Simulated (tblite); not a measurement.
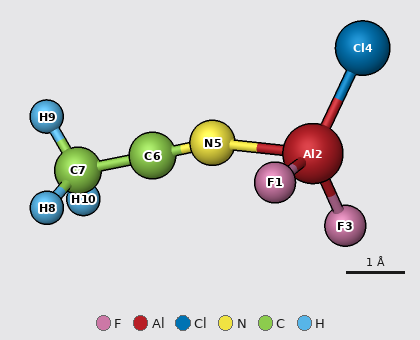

The input geometry (ball-and-stick view, seen at a tilt; atoms are numbered from 1 in the order of the input). Sticks mark near contacts. Bond lengths as drawn: Al–Cl 2.03 Å, Al–F 1.66 Å, Al–N 2.00 Å, C–C 1.42 Å, C–H 1.09 Å and C–N 1.14 Å.

# C2H3AlClF2N: frequency calculation

- system: C2H3AlClF2N
- method: GFN2-xTB harmonic vibrations, gas phase (tblite 0.8.0)

Input:
```
{"job": {"kind": "ir", "xc": "GFN2-xTB", "basis": "xTB"}, "charge": 0, "multiplicity": 1}
F     -0.841943    -1.432625    -0.121135
Al     0.002097    -0.004611    -0.086752
F     -0.934625     1.310880    -0.463833
Cl     1.988211     0.009056    -0.504588
N     -0.105951     0.232213     1.892187
C     -0.510224     0.309498     2.959870
C     -0.997788     0.407236     4.289037
H     -1.848252    -0.264853     4.407422
H     -0.212148     0.128293     4.991362
H     -1.315274     1.431534     4.485644
```

The first line tells a small driver script what to run in tblite; the rest is the geometry in Å.

Launched with:
```bash
OMP_NUM_THREADS=1 python <driver script> task.json out
```

Log:
```
mode    cm-1     km/mol
  1      14.8      0.52
  2      21.3      3.29
  3      23.9      3.65
  4     121.7      3.66
  5     128.1      1.01
  6     191.5     13.29
  7     197.1     24.41
  8     213.7     54.72
  9     328.7     96.25
 10     368.7      2.19
 11     375.2      8.17
 12     492.4     65.38
 13     735.6    181.41
 14     792.5    140.00
 15     979.2     24.76
 16     981.6     24.09
 17    1030.1      8.20
 18    1351.2     62.99
 19    1380.1     22.54
 20    1380.9     24.51
 21    2404.5    432.71
 22    3011.9      2.74
 23    3013.7      2.09
 24    3015.6      4.25
ZPE 134.903  H(298)-E 164.146  G(298)-E 38.453 kJ/mol  S 421.58 J/(mol K)
```

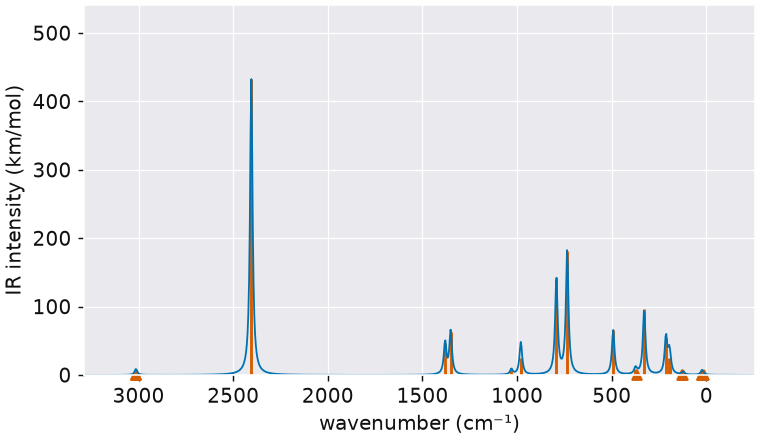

Harmonic infrared spectrum, unscaled: sticks (degenerate modes added up, dark ones marked on the axis) with a Lorentzian envelope of 16 cm⁻¹ full width, scaled to the tallest stick. 24 modes from 15 to 3016 cm⁻¹, none imaginary. The strongest line is at 2404 cm⁻¹ (433 km/mol).

Key numbers:

```csv
quantity,value
outcome,converged
total energy,−654.3849 eV
zero-point energy,32.2430 kcal/mol
hardware,"1 CPU thread, shared host"
peak memory,0.34 GiB
```

The GFN2-xTB harmonic vibrations run behind this (10 atoms in its input) took 0.33 s of wall time on one thread of Arm Neoverse V1. The machine was shared with other jobs.
